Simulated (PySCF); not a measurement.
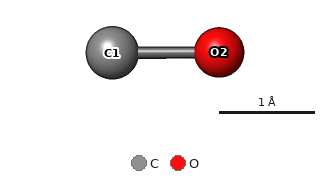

The input geometry (ball-and-stick view, seen on its broad side; atoms are numbered from 1 in the order of the input).

# Geometry relaxation of CO (charge +1)

CO, charge +1, multiplicity 2, computed with HF/3-21G, UHF (PySCF 2.14.0).

The atoms were displaced at random from an optimised geometry. The geometry is that of the parent species in another charge or spin state. Figures and captions count atoms from 1; the log counts them from 0 in places.

## Output
```
[file] SyntaxWarning: invalid escape sequence '\W'
  S = {(paw_set(r)[0], bool(re.search(r"spin_orbit\W+true|paw_fr", str((r.get("files") or {}).get("input") or "")) or re.search("(?i)spin.orbit\W+(value\W+)?(true|yes)|value\W+spin-orbit", json.dumps(r.get("inputs"), default=str)))) for r in records}

#|     Arguments passed to driver run_optimizer():      |#
customengine              <pyscf.geomopt.geometric_solver.PySCFEngine object>
maxiter                   80
----------------------------------------------------------
Custom engine selected.
Bonds will be generated from interatomic distances less than 1.20 times sum of covalent radii
6 internal coordinates being used (instead of 6 Cartesians)
Internal coordinate system (atoms numbered from 1):
Distance 1-2
Translation-X 1-2
Translation-Y 1-2
Translation-Z 1-2
Rotation-A 1-2
Rotation-B 1-2
Rotation-C 1-2
<class 'geometric.internal.Distance'> : 1
<class 'geometric.internal.TranslationX'> : 1
<class 'geometric.internal.TranslationY'> : 1
<class 'geometric.internal.TranslationZ'> : 1
<class 'geometric.internal.RotationA'> : 1
<class 'geometric.internal.RotationB'> : 1
<class 'geometric.internal.RotationC'> : 1
> ===== Optimization Info: ====
> Job type: Energy minimization
> Maximum number of optimization cycles: 80
> Initial / maximum trust radius (Angstrom): 0.100 / 0.300
> Convergence Criteria:
> Will converge when all 5 criteria are reached:
>  |Delta-E| < 1.00e-06
>  RMS-Grad  < 3.00e-04
>  Max-Grad  < 4.50e-04
>  RMS-Disp  < 1.20e-03
>  Max-Disp  < 1.80e-03
> === End Optimization Info ===

Geometry optimization cycle 1
Cartesian coordinates (Angstrom)
 Atom        New coordinates             dX        dY        dZ
   C   0.474451  -0.156374   0.238770    0.000000  0.000000  0.000000
   O  -0.490155   0.161705  -0.248704    0.000000 -0.000000  0.000000

WARN: Mole.unit (angstrom) is changed to Bohr

WARN: HOMO -0.352030444968514 >= LUMO -0.352030444968514

converged SCF energy = -111.615722737474  <S^2> = 1.0787297  2S+1 = 2.3054108
--------------- SecondOrderUHF_Scanner gradients ---------------
         x                y                z
0 C     0.0074453880    -0.0024551180     0.0037626068
1 O    -0.0074453880     0.0024551180    -0.0037626068
----------------------------------------------
cycle 1: E = -111.615722737  dE = -111.616  norm(grad) = 0.0122979
Step    0 : Gradient = 8.696e-03/8.696e-03 (rms/max) Energy = -111.6157227375
Hessian Eigenvalues: 5.00000e-02 5.00000e-02 5.00000e-02 ... 5.00000e-02 5.00000e-02 1.52386e+00

Geometry optimization cycle 2
Cartesian coordinates (Angstrom)
 Atom        New coordinates             dX        dY        dZ
   C   0.473158  -0.155948   0.238117   -0.001293  0.000426 -0.000653
   O  -0.488862   0.161279  -0.248051    0.001293 -0.000426  0.000653
converged SCF energy = -111.61575435822  <S^2> = 1.0695345  2S+1 = 2.2974199
--------------- SecondOrderUHF_Scanner gradients ---------------
         x                y                z
0 C     0.0020175697    -0.0006652940     0.0010196005
1 O    -0.0020175697     0.0006652940    -0.0010196005
----------------------------------------------
cycle 2: E = -111.615754358  dE = -3.16207e-05  norm(grad) = 0.0033325
Step    1 : Displace = 1.510e-03/1.510e-03 (rms/max) Trust = 1.000e-01 (=) Grad = 2.356e-03/2.356e-03 (rms/max) E (change) = -111.6157543582 (-3.162e-05) Quality = 1.274
Hessian Eigenvalues: 5.00000e-02 5.00000e-02 5.00000e-02 ... 5.00000e-02 5.00000e-02 1.11092e+00

Geometry optimization cycle 3
Cartesian coordinates (Angstrom)
 Atom        New coordinates             dX        dY        dZ
   C   0.472678  -0.155789   0.237874   -0.000481  0.000158 -0.000243
   O  -0.488382   0.161120  -0.247808    0.000481 -0.000158  0.000243
converged SCF energy = -111.615756812325  <S^2> = 1.0661547  2S+1 = 2.2944757
--------------- SecondOrderUHF_Scanner gradients ---------------
         x                y                z
0 C    -0.0000400118     0.0000131939    -0.0000202204
1 O     0.0000400118    -0.0000131939     0.0000202204
----------------------------------------------
cycle 3: E = -111.615756812  dE = -2.45411e-06  norm(grad) = 6.60891e-05
Step    2 : Displace = 5.612e-04/5.612e-04 (rms/max) Trust = 1.414e-01 (+) Grad = 4.673e-05/4.673e-05 (rms/max) E (change) = -111.6157568123 (-2.454e-06) Quality = 0.982
Hessian Eigenvalues: 5.00000e-02 5.00000e-02 5.00000e-02 ... 5.00000e-02 5.00000e-02 1.13296e+00

Geometry optimization cycle 4
Cartesian coordinates (Angstrom)
 Atom        New coordinates             dX        dY        dZ
   C   0.472687  -0.155792   0.237879    0.000009 -0.000003  0.000005
   O  -0.488391   0.161123  -0.247813   -0.000009  0.000003 -0.000005
converged SCF energy = -111.615756813282  <S^2> = 1.0662176  2S+1 = 2.2945306
--------------- SecondOrderUHF_Scanner gradients ---------------
         x                y                z
0 C     0.0000002919    -0.0000000962     0.0000001475
1 O    -0.0000002919     0.0000000962    -0.0000001475
----------------------------------------------
cycle 4: E = -111.615756813  dE = -9.56817e-10  norm(grad) = 4.82092e-07
```

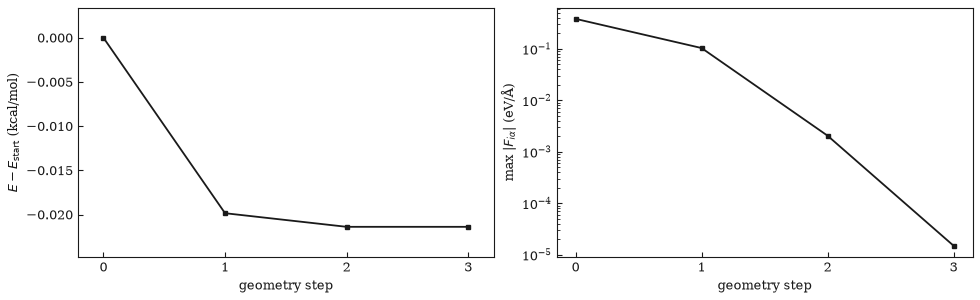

Progress of the relaxation, step by step (steps are counted from 0). No atom moves by more than 0.005 Å after the best rigid fit. Distances before and after: C1–O2 1.127 → 1.122 Å. The energy falls by 0.02 kcal/mol in 3 geometry steps. Largest force component: 0.38 eV/Å at the start, under 0.0001 eV/Å at the end. (Atoms are counted from 1 in the order of the input.)

```
Step    3 : Displace = 1.091e-05/1.091e-05 (rms/max) Trust = 2.000e-01 (+) Grad = 3.409e-07/3.409e-07 (rms/max) E (change) = -111.6157568133 (-9.568e-10) Quality = 0.993
Hessian Eigenvalues: 5.00000e-02 5.00000e-02 5.00000e-02 ... 5.00000e-02 5.00000e-02 1.13296e+00
Converged! =D

converged: True
C           0.47268708       -0.15579235        0.23787858
O          -0.48839108        0.16112335       -0.24781258

WARN: HOMO -0.352324568063726 >= LUMO -0.352324568063726

converged SCF energy = -111.615756813286  <S^2> = 1.0662199  2S+1 = 2.2945326
E(HF) = -111.615756813
Mode                                 0
Irrep
Freq [cm^-1]                     2094.3611
Reduced mass [au]                  13.4485
Force const [Dyne/A]               34.7557
Char temp [K]                    3013.3193
Normal mode                   x     y     z
       0   C                 0.19 -0.06  0.09
       1   O                -0.14  0.05 -0.07
temperature 298.1500 [K]
pressure 101325.00 [Pa]
Rotational constants [GHz] inf 58.46377 58.46377
Symmetry number 1
Zero-point energy (ZPE) 0.00477 [Eh]   12527.061 [J/mol]
                           tot       elec      trans        rot        vib
Entropy [J/mol/K]       203.184      5.763    150.308     47.109      0.004
Cv [J/mol/K]             20.821      0.000     12.472      8.314      0.035
Cp [J/mol/K]             29.135      0.000     20.786      8.314      0.035
Internal energy [J/mol]                      3718.434   2478.956  12528.084
Internal energy [Eh]   -111.60862  -111.61576
Enthalpy [J/mol]                             6197.391   2478.956  12528.084
Enthalpy [Eh]          -111.60768
Gibbs free energy [J/mol]                  -38617.088 -11566.564  12526.960
Gibbs free energy [Eh] -111.63075
```

## Trajectory as extended XYZ (Å, eV, eV/Å), 4 frames, from step=0 to step=3
```
2
Properties=species:S:1:pos:R:3:forces:R:3 step=0 energy=-3037.21854
C     0.4745   -0.1564    0.2388   -0.3829   0.1262  -0.1935
O    -0.4902    0.1617   -0.2487    0.3829  -0.1262   0.1935
2
Properties=species:S:1:pos:R:3:forces:R:3 step=1 energy=-3037.21940
C     0.4732   -0.1559    0.2381   -0.1037   0.0342  -0.0524
O    -0.4889    0.1613   -0.2481    0.1037  -0.0342   0.0524
2
Properties=species:S:1:pos:R:3:forces:R:3 step=2 energy=-3037.21947
C     0.4727   -0.1558    0.2379    0.0021  -0.0007   0.0010
O    -0.4884    0.1611   -0.2478   -0.0021   0.0007  -0.0010
2
Properties=species:S:1:pos:R:3:forces:R:3 step=3 energy=-3037.21947
C     0.4727   -0.1558    0.2379    0.0000   0.0000   0.0000
O    -0.4884    0.1611   -0.2478    0.0000   0.0000   0.0000
```

The run was set up as follows.

## Input (calc.py)
```python
from pyscf import gto, scf, symm
from pyscf.hessian import thermo
from pyscf.geomopt.geometric_solver import kernel as optimise

mol = gto.M(
    atom='mol.xyz',
    basis='3-21g',
    verbose=3,
    max_memory=1860,
    spin=1,
    charge=1,
)

hf = scf.UHF(mol)
hf.conv_tol = 1e-10
hf = hf.newton()
converged, mol_eq = optimise(hf, maxsteps=80)
print('converged:', converged)
print(mol_eq.tostring())

hf.reset(mol_eq)
mol = mol_eq
hf.kernel()
e_final = hf.e_tot
print('E(%s) = %.9f' % ('HF', e_final))
hess = hf.Hessian().kernel()
modes = thermo.harmonic_analysis(mol, hess)
thermo.dump_normal_mode(mol, modes)
symm.geom.TOLERANCE = 1e-3  # for the symmetry number
th = thermo.thermo(hf, modes['freq_au'], 298.15, 101325)
thermo.dump_thermo(mol, th)
```

## File mol.xyz
```
2
CO
C      0.474451    -0.156374     0.238770
O     -0.490155     0.161705    -0.248704
```

Command:
```bash
OMP_NUM_THREADS=1 python calc.py
```

## Summary

- outcome: converged
- total energy: −111.615757 hartree
- basis functions: 18
- ⟨S²⟩: 1.066
- zero-point energy: 0.004771 hartree
- wavenumbers, lowest and highest: 2094 cm⁻¹
- hardware: 1 thread of Arm Neoverse V1, 24 GiB of memory available, shared host
- wall time: 1.2 s
- peak memory: 0.14 GiB

## Notes

Further notes kept with the run: dipole of an ion depends on the origin; spin contamination. ⟨S²⟩ is 1.07 against 0.75 for a pure state: the solution is spin-contaminated.
